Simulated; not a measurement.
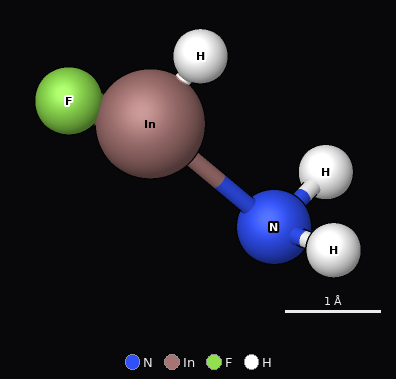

The input geometry (ball-and-stick view, seen at a tilt). Sticks mark near contacts. Bond lengths as drawn: F–In 0.89 Å, H–In 0.91 Å, H–N 1.01 to 1.07 Å and In–N 1.90 Å.

Geometry relaxation of InNH3F

System: InNH3F.
Method: RKS LDA/def2-SVPD.

It belongs to a series of runs on one base structure; here: end point B relaxed.

**Input file**
```yaml
crystal:
  periodic: [false, false, false]
  atoms:
    - { symbol: "N", position_ang: [-0.6004, 0.4392, -0.671] }
    - { symbol: In, position_ang: [0.7206, -0.3003, 0.4829] }
    - { symbol: F, position_ang: [0.8893, -0.8757, 1.1445] }
    - { symbol: H, position_ang: [-0.08528, 0.59226, -1.53135] }
    - { symbol: H, position_ang: [-0.93026, 1.38837, -0.29837] }
    - { symbol: H, position_ang: [1.2448, 0.4341, 0.5734] }
basis:
  gaussian: { orbitals: def2-SVPD }
hamiltonian:
  xc: lda
relax:
  f_tol: 0.015
  max_steps: 40
```

Launch command:
```bash
dft run input.yaml --threads 2 --pin off --max-ram 3072MiB --backend cpu --events-out ev --progress --plain --runs-dir out
```

**The program's output**
```
The last accepted step is kept in [file] (removed where the run ends without a failure and the disk answers)
Engine: dft, aarch64-unknown-linux-gnu
Functional definition: SPW92
  exchange = slater_x
  correlation = pw_c
905 factors; their error is unknown
mean field evaluation 1: about -9223.3711 eV, gradient 9.4e1 eV
mean field evaluation 2: about -9105.9764 eV, gradient 1.6e2 eV
mean field evaluation 4: about -9237.1644 eV, gradient 2.8e1 eV
mean field evaluation 8: about -9239.1430 eV, gradient 1.8e0 eV
mean field evaluation 16: about -9239.1092 eV, gradient 8.5e-3 eV
mean field evaluation 32: about -9237.8431 eV, gradient 4.9e0 eV
mean field -9239.10915698 eV, -339.5309990261 hartree, gradient 3.6e-5 eV, S^2 0.000000; 3 other end points of the search recorded, 0 dependent functions left out
the calculation of the forces begins
reference -9239.10920373 eV, -339.5310007440 hartree; 20, 20 occupied and 79, 79 virtual orbitals, 905 factors
relax step   1: F+E_penalty+E_count = -9239.10915698 eV  Δ(F+E_penalty+E_count) = +0.000e0 eV  max|allowed force component| = 4.572e2 eV/Å  Δτ_max = 0.0000 Å  (67 SCF iters, accepted)
these checks for a lower state are left out or cut short: starts, cluster_reference, orbital_swaps, neighbouring_geometries, increment
905 factors; their error is unknown
mean field -9346.55212286 eV, -343.4794551947 hartree, gradient 8.2e-6 eV, S^2 0.000000; 0 other end points of the search recorded, 0 dependent functions left out
[... from here on the field's lines of each further geometry are left out, up to the last ...]
relax step   2: F+E_penalty+E_count = -9346.55212286 eV  Δ(F+E_penalty+E_count) = -1.074e2 eV  max|allowed force component| = 9.758e1 eV/Å  Δτ_max = 0.1949 Å  (43 SCF iters, accepted)
relax step   3: F+E_penalty+E_count = -9370.70154777 eV  Δ(F+E_penalty+E_count) = -2.415e1 eV  max|allowed force component| = 4.850e1 eV/Å  Δτ_max = 0.1984 Å  (40 SCF iters, accepted)
relax step   4: F+E_penalty+E_count = -9382.06862693 eV  Δ(F+E_penalty+E_count) = -1.137e1 eV  max|allowed force component| = 1.921e1 eV/Å  Δτ_max = 0.1996 Å  (33 SCF iters, accepted)
relax step   5: F+E_penalty+E_count = -9386.15176134 eV  Δ(F+E_penalty+E_count) = -4.083e0 eV  max|allowed force component| = 6.167e0 eV/Å  Δτ_max = 0.1943 Å  (35 SCF iters, accepted)
relax step   6: F+E_penalty+E_count = -9387.33552939 eV  Δ(F+E_penalty+E_count) = -1.184e0 eV  max|allowed force component| = 1.496e0 eV/Å  Δτ_max = 0.1909 Å  (37 SCF iters, accepted)
relax step   7: F+E_penalty+E_count = -9387.59238278 eV  Δ(F+E_penalty+E_count) = -2.569e-1 eV  max|allowed force component| = 1.647e0 eV/Å  Δτ_max = 0.1913 Å  (36 SCF iters, accepted)
relax step   8: F+E_penalty+E_count = -9387.92859118 eV  Δ(F+E_penalty+E_count) = -3.362e-1 eV  max|allowed force component| = 1.446e0 eV/Å  Δτ_max = 0.1994 Å  (35 SCF iters, accepted)
relax step   9: F+E_penalty+E_count = -9388.17774545 eV  Δ(F+E_penalty+E_count) = -2.492e-1 eV  max|allowed force component| = 1.009e0 eV/Å  Δτ_max = 0.1990 Å  (35 SCF iters, accepted)
relax step  10: F+E_penalty+E_count = -9388.34663482 eV  Δ(F+E_penalty+E_count) = -1.689e-1 eV  max|allowed force component| = 6.226e-1 eV/Å  Δτ_max = 0.2000 Å  (35 SCF iters, accepted)
relax step  11: F+E_penalty+E_count = -9388.45616613 eV  Δ(F+E_penalty+E_count) = -1.095e-1 eV  max|allowed force component| = 9.783e-1 eV/Å  Δτ_max = 0.1950 Å  (34 SCF iters, accepted)
relax step  12: F+E_penalty+E_count = -9388.54781465 eV  Δ(F+E_penalty+E_count) = -9.165e-2 eV  max|allowed force component| = 4.951e-1 eV/Å  Δτ_max = 0.2000 Å  (27 SCF iters, accepted)
relax step  13: F+E_penalty+E_count = -9388.59732648 eV  Δ(F+E_penalty+E_count) = -4.951e-2 eV  max|allowed force component| = 3.755e-1 eV/Å  Δτ_max = 0.2000 Å  (34 SCF iters, accepted)
relax step  14: F+E_penalty+E_count = -9388.62495959 eV  Δ(F+E_penalty+E_count) = -2.763e-2 eV  max|allowed force component| = 4.190e-1 eV/Å  Δτ_max = 0.2000 Å  (35 SCF iters, accepted)
relax step  15: F+E_penalty+E_count = -9388.60891086 eV  Δ(F+E_penalty+E_count) = +1.605e-2 eV  max|allowed force component| = 7.764e-1 eV/Å  Δτ_max = 0.0518 Å  (30 SCF iters, rejected (line search))
relax step  16: F+E_penalty+E_count = -9388.62837837 eV  Δ(F+E_penalty+E_count) = -3.419e-3 eV  max|allowed force component| = 2.970e-2 eV/Å  Δτ_max = 0.0254 Å  (30 SCF iters, accepted)
relax step  17: F+E_penalty+E_count = -9388.62845504 eV  Δ(F+E_penalty+E_count) = -7.667e-5 eV  max|allowed force component| = 2.534e-2 eV/Å  Δτ_max = 0.0075 Å  (30 SCF iters, accepted)
relax step  18: F+E_penalty+E_count = -9388.62834551 eV  Δ(F+E_penalty+E_count) = +1.095e-4 eV  max|allowed force component| = 1.455e-1 eV/Å  Δτ_max = 0.0090 Å  (30 SCF iters, rejected (line search))
relax step  19: F+E_penalty+E_count = -9388.62865507 eV  Δ(F+E_penalty+E_count) = -2.000e-4 eV  max|allowed force component| = 2.840e-2 eV/Å  Δτ_max = 0.0044 Å  (30 SCF iters, accepted)
the calculation of the forces begins
reference -9388.62875964 eV, -345.0257430757 hartree; 20, 20 occupied and 79, 79 virtual orbitals, 905 factors
relax step  20: F+E_penalty+E_count = -9388.62871235 eV  Δ(F+E_penalty+E_count) = -5.729e-5 eV  max|allowed force component| = 2.725e-3 eV/Å  Δτ_max = 0.0055 Å  (30 SCF iters, accepted)
905 factors; their error is unknown
mean field evaluation 192: about -9388.6523 eV, gradient 1.1e-1 eV
```

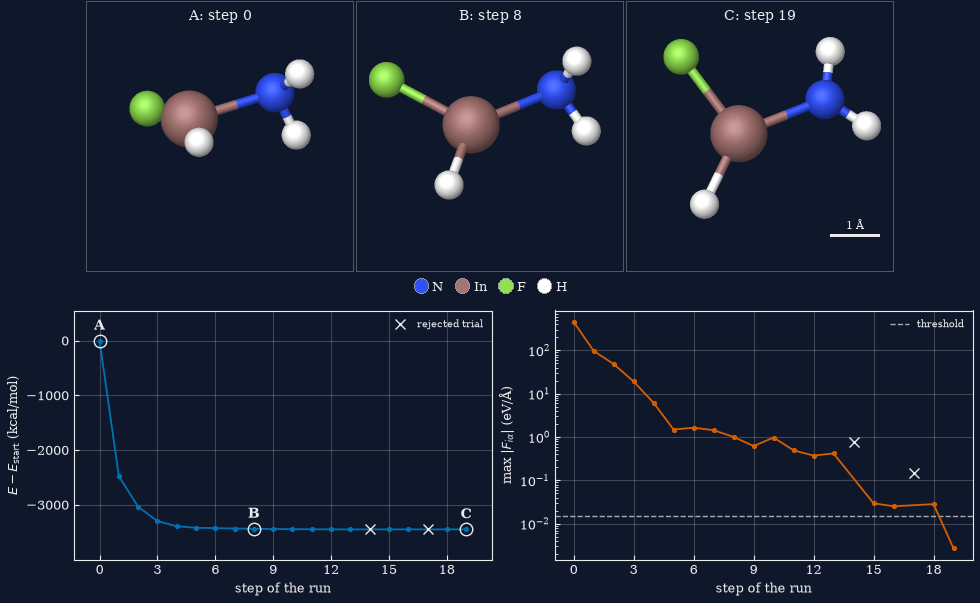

Frames of the relaxation (ball-and-stick view, seen at a tilt) above the curves, on which the letters mark them (the first geometry is step 0 here and step 1 in the log).

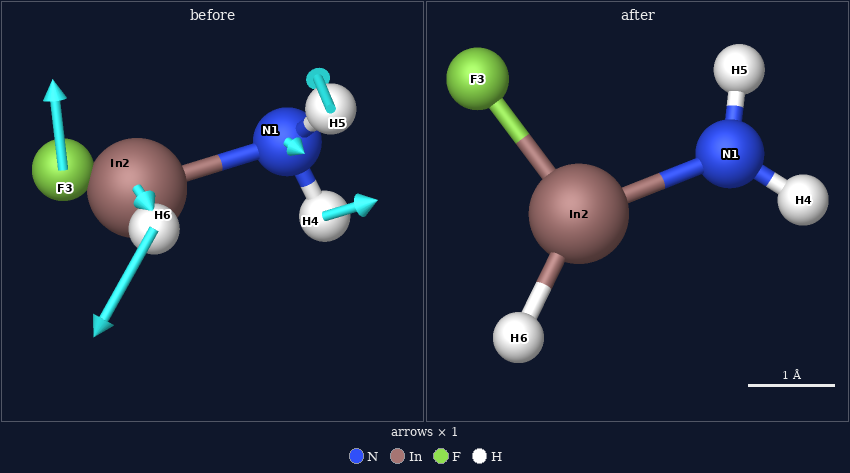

Before (left) and after (right) the relaxation, at one scale (ball-and-stick view, seen at a tilt). The teal arrows give the displacements, at true length. The largest move after the best rigid fit is that of H6, 1.46 Å. By element the largest moves are H 1.46 Å, F 1.09 Å, In 0.44 Å, N 0.30 Å. Distances before and after: In2–F3 0.893 → 1.981 Å, In2–H6 0.907 → 1.683 Å, N1–In2 1.904 → 1.983 Å, N1–H5 1.072 → 1.021 Å. Among the angles that change: N1–In2–F3 146.2° → 104.0°, N1–In2–H6 98.5° → 139.4°, In2–N1–H4 102.7° → 125.8°. Over 19 geometry steps the energy falls by 3448.0 kcal/mol. The largest force component goes from 460 to 0.0027 eV/Å. The line search rejected the trial steps at points 14, 17 (counted from 0) and went back. (Atoms are counted from 1 in the order of the input.)

```
mean field -9388.62871235 eV, -345.0257413379 hartree, gradient 5.9e-6 eV, S^2 0.000000; 1 other end points of the search recorded, 0 dependent functions left out
the calculation of the forces begins
reference -9388.62875964 eV, -345.0257430757 hartree; 20, 20 occupied and 79, 79 virtual orbitals, 905 factors
Total energy: -9388.62875964 eV, -345.0257430757 hartree
Atom 0 at    -0.550023     0.655877    -0.768306 Å, force    -0.000004     0.000837    -0.000799 eV/Å
Atom 1 at     0.977229     0.127251     0.380466 Å, force    -0.001792    -0.000533     0.000784 eV/Å
Atom 2 at     0.170609    -1.087889     1.720478 Å, force    -0.000128     0.000738    -0.001147 eV/Å
Atom 3 at    -0.504301     1.282970    -1.570638 Å, force    -0.000502    -0.000664     0.000545 eV/Å
Atom 4 at    -1.485925     0.293805    -0.577882 Å, force    -0.000299    -0.000437     0.000216 eV/Å
Atom 5 at     2.631170     0.405917     0.515962 Å, force     0.002725     0.000059     0.000401 eV/Å
Dipole moment:     0.207331     0.462901    -0.540276 e Å
```

**Trajectory as extended XYZ (Å, eV, eV/Å), 20 frames, from step=1 to step=20**
```
6
Properties=species:S:1:pos:R:3:forces:R:3 step=1 energy=-9239.10916
N    -0.6004    0.4392   -0.6710   -3.6096   4.2827  -1.9324
In    0.7206   -0.3003    0.4829  -160.4239 322.4414 -457.2440
F     0.8893   -0.8757    1.1445  117.5165 -392.5108 452.7647
H    -0.0853    0.5923   -1.5313   -0.3931   0.3246  -1.3668
H    -0.9303    1.3884   -0.2984    0.3920  -0.9224  -1.1477
H     1.2448    0.4341    0.5734   46.5181  66.3844   8.9261
6
Properties=species:S:1:pos:R:3:forces:R:3 step=2 energy=-9346.55212
N    -0.6027    0.4424   -0.6731   -8.2438   3.9201  -5.5978
In    0.6800   -0.2054    0.3557  -62.1370  20.3845 -97.5793
F     0.9177   -1.0096    1.2833   22.1875 -79.8857  89.4100
H    -0.0855    0.5925   -1.5320   -0.5981   0.8851  -1.0308
H    -0.9301    1.3880   -0.2989    0.4881  -1.2607  -1.0010
H     1.2593    0.4701    0.5651   48.3034  55.9566  15.7989
6
Properties=species:S:1:pos:R:3:forces:R:3 step=3 energy=-9370.70155
N    -0.6706    0.4502   -0.7163   -6.3869   2.9688  -4.6749
In    0.6179   -0.2565    0.2995  -21.5562  21.4345 -46.7920
F     0.9133   -1.0987    1.3501   13.1824 -40.9299  48.4983
H    -0.0956    0.6008   -1.5414   -0.6650   0.9493  -1.1113
H    -0.9287    1.3838   -0.3063    0.2853  -0.6858  -0.7795
H     1.4024    0.5984    0.6145   15.1404  16.2631   4.8593
6
Properties=species:S:1:pos:R:3:forces:R:3 step=4 energy=-9382.06863
N    -0.7804    0.4710   -0.8145   -3.3067   1.1257  -2.7514
In    0.5530   -0.2938    0.2416   -7.2809   8.3529 -16.6069
F     0.9812   -1.1519    1.4777    5.7713 -15.2374  19.2084
H    -0.1420    0.6589   -1.5966   -0.6466   0.7431  -0.7678
H    -0.9398    1.3792   -0.3346   -0.0125  -0.1244  -0.4463
H     1.5669    0.6145    0.7265    5.4753   5.1401   1.3639
6
Properties=species:S:1:pos:R:3:forces:R:3 step=5 energy=-9386.15176
N    -0.8692    0.4751   -0.9032   -1.2754   0.4909  -1.4313
In    0.5197   -0.3031    0.2157   -0.5172   3.3823  -3.7598
F     1.0009   -1.2452    1.6123    1.2943  -5.4868   6.1668
H    -0.1927    0.7323   -1.6485   -0.6547   0.3439  -0.4285
H    -0.9660    1.3616   -0.3647   -0.2617  -0.0159  -0.3053
H     1.7460    0.6573    0.7884    1.4148   1.2857  -0.2419
6
Properties=species:S:1:pos:R:3:forces:R:3 step=6 energy=-9387.33553
N    -0.9237    0.4839   -0.9591    0.0037   0.1357  -0.4953
In    0.5430   -0.2713    0.2081    1.4956   1.0324   1.0983
F     0.9720   -1.3898    1.7335   -0.4053  -1.2265   0.5487
H    -0.2395    0.7671   -1.6998   -0.7208   0.1888  -0.1767
H    -1.0135    1.3576   -0.3897   -0.3020  -0.0667  -0.3823
H     1.9005    0.7305    0.8071   -0.0712  -0.0638  -0.5927
6
Properties=species:S:1:pos:R:3:forces:R:3 step=7 energy=-9387.59238
N    -0.8717    0.4551   -0.9566    0.1395   1.6466  -0.7213
In    0.6182   -0.2447    0.2890    1.3796   0.6473   1.6011
F     0.9465   -1.5313    1.8583   -0.6831   0.3187  -1.0832
H    -0.3486    0.8799   -1.7956   -0.5611  -0.8719   0.9246
H    -1.1691    1.3814   -0.4984    0.1675  -1.3008  -0.2418
H     2.0635    0.7376    0.8034   -0.4424  -0.4400  -0.4794
6
Properties=species:S:1:pos:R:3:forces:R:3 step=8 energy=-9387.92859
N    -0.8263    0.4387   -0.9372    0.1044   0.8060   0.3621
In    0.7049   -0.0890    0.3785   -1.0013  -0.6400   0.1736
F     0.8314   -1.5371    1.7871   -0.4520   0.3356  -0.6554
H    -0.3152    0.8599   -1.7486   -0.2082  -0.3124   0.2754
H    -1.2325    1.3066   -0.4797    0.1115  -0.8882  -0.3536
H     2.0764    0.6988    0.7001    1.4456   0.6990   0.1979
6
Properties=species:S:1:pos:R:3:forces:R:3 step=9 energy=-9388.17775
N    -0.7911    0.3970   -0.9304    0.3359   0.5902   0.4144
In    0.7760    0.0230    0.3790   -0.8320  -0.4039  -0.0785
F     0.6652   -1.4518    1.7184   -0.2893   0.1260  -0.2426
H    -0.3215    0.9133   -1.7044   -0.2282  -0.1811   0.0943
H    -1.3444    1.1513   -0.4562    0.0044  -0.5323  -0.2683
H     2.2546    0.6451    0.6938    1.0092   0.4012   0.0807
6
Properties=species:S:1:pos:R:3:forces:R:3 step=10 energy=-9388.34663
N    -0.7030    0.4076   -0.9259   -0.0667   0.4382   0.3451
In    0.8343    0.0731    0.3829   -0.4174  -0.1909  -0.1134
F     0.5397   -1.3717    1.7152   -0.2367   0.0936  -0.1080
H    -0.3788    1.0135   -1.6971    0.0491  -0.0849   0.0283
H    -1.4365    0.9739   -0.4520    0.0491  -0.4507  -0.1519
H     2.3830    0.5815    0.6770    0.6226   0.1947  -0.0001
6
Properties=species:S:1:pos:R:3:forces:R:3 step=11 energy=-9388.45617
N    -0.6302    0.4261   -0.9018   -0.9783   0.8418   0.2706
In    0.8890    0.1060    0.3878    0.0494  -0.1423   0.1396
F     0.3896   -1.3009    1.7013   -0.0828   0.1725  -0.0895
H    -0.3940    1.0930   -1.6586   -0.0336  -0.1789   0.2296
H    -1.5179    0.7967   -0.4520    0.9735  -0.6787  -0.4900
H     2.5023    0.5570    0.6235    0.0718  -0.0144  -0.0603
6
Properties=species:S:1:pos:R:3:forces:R:3 step=12 energy=-9388.54781
N    -0.5950    0.4415   -0.9125   -0.1963   0.4526   0.2152
In    0.9306    0.1195    0.3796   -0.1499  -0.0689  -0.0360
F     0.2779   -1.1984    1.7098   -0.0243   0.0850  -0.0132
H    -0.4166    1.2107   -1.5782   -0.1093  -0.1748   0.1229
H    -1.5257    0.5978   -0.4721    0.4951  -0.2619  -0.2367
H     2.5675    0.5068    0.5735   -0.0153  -0.0320  -0.0523
6
Properties=species:S:1:pos:R:3:forces:R:3 step=13 energy=-9388.59733
N    -0.5406    0.5011   -0.9215   -0.3755   0.1314   0.2138
In    0.9292    0.1193    0.3875    0.1722   0.0099  -0.0281
F     0.2376   -1.1198    1.7701   -0.0692   0.0384  -0.0454
H    -0.4789    1.3341   -1.5194    0.0319  -0.1139   0.0540
H    -1.4968    0.4116   -0.5392    0.2737  -0.0536  -0.1856
H     2.5883    0.4316    0.5226   -0.0331  -0.0121  -0.0087
6
Properties=species:S:1:pos:R:3:forces:R:3 step=14 energy=-9388.62496
N    -0.5577    0.6462   -0.7850    0.4190  -0.0350   0.1734
In    0.9694    0.1243    0.3779   -0.0524   0.0198  -0.0248
F     0.1810   -1.0881    1.7331   -0.0048   0.0136  -0.0291
H    -0.4914    1.2982   -1.5636   -0.1212   0.0098  -0.0587
H    -1.4870    0.2917   -0.5768   -0.2355  -0.0065  -0.0542
H     2.6244    0.4056    0.5143   -0.0050  -0.0017  -0.0068
6
Properties=species:S:1:pos:R:3:forces:R:3 step=15 energy=-9388.60891 accepted=F
N    -0.5377    0.6567   -0.7383   -0.7764   0.2240  -0.5729
In    0.9834    0.1416    0.3838    0.3294  -0.1770   0.2530
F     0.1588   -1.0775    1.7099    0.0268  -0.0058   0.0270
H    -0.5221    1.2700   -1.5544    0.2455   0.0520   0.0301
H    -1.4873    0.2903   -0.6103    0.2269  -0.1049   0.2521
H     2.6436    0.3969    0.5094   -0.0522   0.0118   0.0107
6
Properties=species:S:1:pos:R:3:forces:R:3 step=16 energy=-9388.62838
N    -0.5473    0.6554   -0.7723   -0.0025  -0.0041   0.0074
In    0.9776    0.1211    0.3797   -0.0127   0.0259  -0.0054
F     0.1709   -1.0910    1.7236    0.0046   0.0119  -0.0211
H    -0.5092    1.2838   -1.5746    0.0297  -0.0108   0.0195
H    -1.4836    0.2989   -0.5746   -0.0158  -0.0119   0.0025
H     2.6305    0.4098    0.5183   -0.0033  -0.0110  -0.0030
6
Properties=species:S:1:pos:R:3:forces:R:3 step=17 energy=-9388.62846
N    -0.5488    0.6548   -0.7706    0.0079   0.0016   0.0021
In    0.9754    0.1198    0.3814   -0.0086   0.0253  -0.0064
F     0.1750   -1.0929    1.7272   -0.0012   0.0043  -0.0121
H    -0.5035    1.2829   -1.5723    0.0250   0.0010   0.0036
H    -1.4875    0.3018   -0.5802   -0.0233  -0.0222   0.0145
H     2.6282    0.4114    0.5147    0.0002  -0.0100  -0.0017
6
Properties=species:S:1:pos:R:3:forces:R:3 step=18 energy=-9388.62835 accepted=F
N    -0.5504    0.6553   -0.7695   -0.1180  -0.0655   0.0505
In    0.9760    0.1248    0.3812   -0.0054   0.0087  -0.0048
F     0.1728   -1.0887    1.7245   -0.0015  -0.0006  -0.0030
H    -0.4995    1.2856   -1.5690   -0.0173  -0.0027  -0.0049
H    -1.4905    0.2933   -0.5804    0.1455   0.0633  -0.0382
H     2.6303    0.4075    0.5133   -0.0032  -0.0033   0.0004
6
Properties=species:S:1:pos:R:3:forces:R:3 step=19 energy=-9388.62866
N    -0.5503    0.6546   -0.7692    0.0284   0.0188  -0.0143
In    0.9756    0.1242    0.3815    0.0005   0.0079  -0.0015
F     0.1734   -1.0908    1.7241   -0.0014   0.0015  -0.0037
H    -0.5016    1.2828   -1.5709    0.0016  -0.0090   0.0117
H    -1.4877    0.2982   -0.5797   -0.0272  -0.0150   0.0077
H     2.6294    0.4089    0.5142   -0.0018  -0.0043   0.0000
6
Properties=species:S:1:pos:R:3:forces:R:3 step=20 energy=-9388.62871
N    -0.5500    0.6559   -0.7683    0.0000   0.0008  -0.0008
In    0.9772    0.1273    0.3805   -0.0018  -0.0005   0.0008
F     0.1706   -1.0879    1.7205   -0.0001   0.0007  -0.0011
H    -0.5043    1.2830   -1.5706   -0.0005  -0.0007   0.0005
H    -1.4859    0.2938   -0.5779   -0.0003  -0.0004   0.0002
H     2.6312    0.4059    0.5160    0.0027   0.0001   0.0004
```

**Results in brief**

| quantity | value |
| --- | --- |
| outcome | converged |
| total energy | −9388.6288 eV |
| mean-field energy | −9388.6288 eV |
| largest force (length of the vector) at the end | 0.003 eV/Å |
| hardware | 2 threads of Arm Neoverse V1, 24 GiB of memory available, shared host |
| wall time | 22 s (CPU time 42 s) |
| peak memory | 0.12 GiB |
